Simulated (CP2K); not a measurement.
# C 1s spectrum of 5-formylpyrimidine

5-formylpyrimidine (C₅H₄N₂O) as a free molecule: its C 1s excitations, computed by linear-response time-dependent DFT in CP2K (PBE with 45 % exact exchange, aug-cc-pVDZ basis) at a relaxed geometry; the core level is corrected by the GW2X method. Each line is drawn as a Gaussian of 0.6 eV full width. Dashed lines mark the ionisation thresholds.

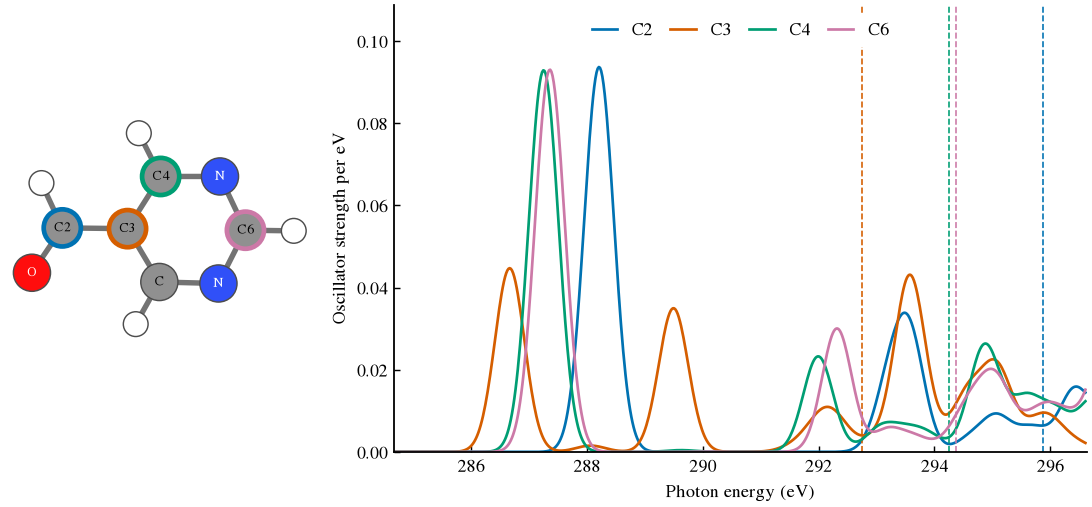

The first maxima lie at 286.7 eV for C3 (bonded to three C), 287.3 eV for C4 (bonded to C, N and H), 287.4 eV for C6 (bonded to two N and H) and 288.2 eV for C2 (bonded to C, O and H). The level of C2 is the deepest: its ionisation energy, 295.9 eV, exceeds that of C3 by 3.1 eV. C4 stands for two atoms with the same bonds; the curves are for one atom. C 1s lines computed in this way lie anywhere from about right to 2.5 eV too high, depending on the molecule; vibrations are left out. Above the threshold the continuum is cut into single lines by the finite basis, so their positions mean little.

The run (CP2K, core-level spectrum, PBEh(45%), all-electron, C5H4N2O, 12 atoms, basis aug-cc-pVDZ) took 43 s on 2 threads of Arm Neoverse V2, shared host.
